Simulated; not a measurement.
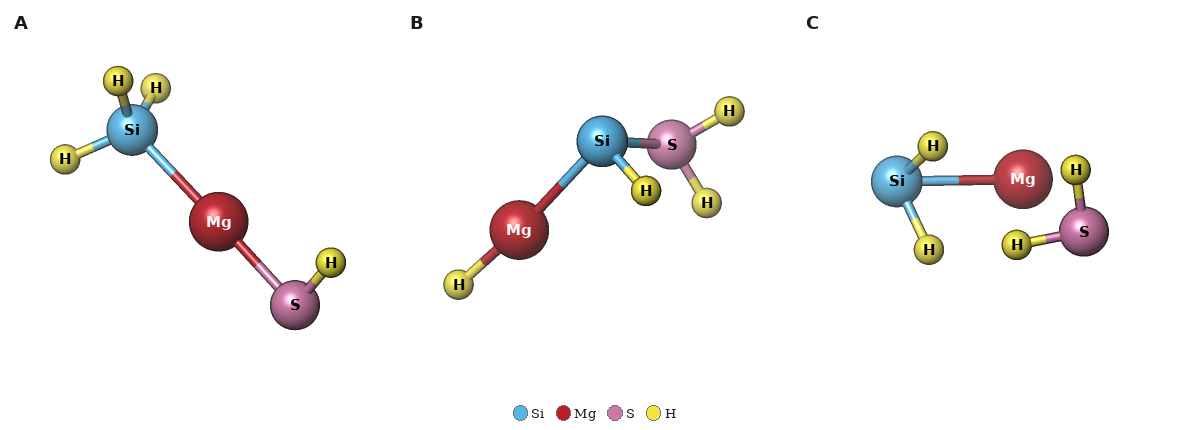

3 stationary structures of one formula. Geometries: PBE0-D4/def2-TZVP. Electronic energies: RHF-CCSD(T) (frozen core)/def2-TZVPP, without zero-point energy. No frequency run is at hand to confirm each as a minimum. Each is one conformer, not always the lowest.

> Which is lowest in energy, and by how much?

A is lowest; C lies 59.5 kcal/mol above it (C1), B lies 70.3 kcal/mol above it (C1).

Cost: 3 timed runs behind this (CCSD(T)/def2-TZVPP; inputs of 7 atoms) took 10 to 12 s of wall time each, on 2 threads of AMD EPYC 9R45. The hosts were shared, so the times are rough. The program was a development build.
